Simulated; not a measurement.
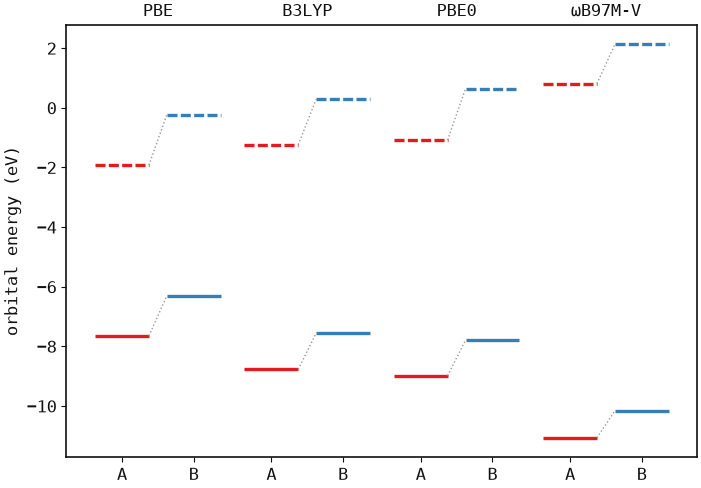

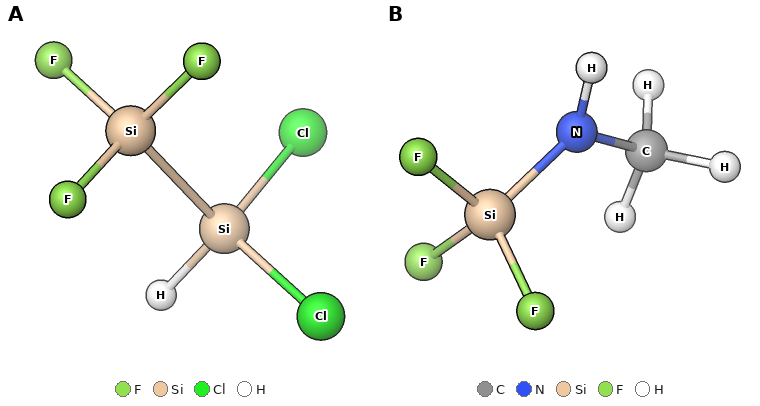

One change: A, Si₂HCl₂F₃ (SMILES F[Si](F)(F)[SiH](Cl)Cl), becomes B, CH₄F₃NSi (SMILES CN[Si](F)(F)F). SiHCl₂ (bound through Si) on Si is replaced by CH₄N (bound through N). HOMO (solid) and LUMO (dashed) computed in def2-TZVPP at PBE0-D4/def2-TZVP geometries, both minima by their frequencies, gas phase. Empty levels above zero depend strongly on the basis.

What does the change do to HOMO and LUMO?

Answer. PBE: the HOMO rises by 1.34 eV, the LUMO rises by 1.69 eV, and the separation goes from 5.73 to 6.07 eV. B3LYP: the HOMO rises by 1.22 eV, the LUMO rises by 1.52 eV, and the separation goes from 7.53 to 7.84 eV. PBE0: the HOMO rises by 1.19 eV, the LUMO rises by 1.72 eV, and the separation goes from 7.91 to 8.44 eV. ωB97M-V: the HOMO rises by 0.90 eV, the LUMO rises by 1.32 eV, and the separation goes from 11.88 to 12.29 eV.

Do the functionals agree on the effect?

Answer. They agree on the direction for both levels; the HOMO shift lies between 0.90 and 1.34 eV and the LUMO shift between 1.32 and 1.72 eV, while the separations themselves differ by up to 6.2 eV between functionals.
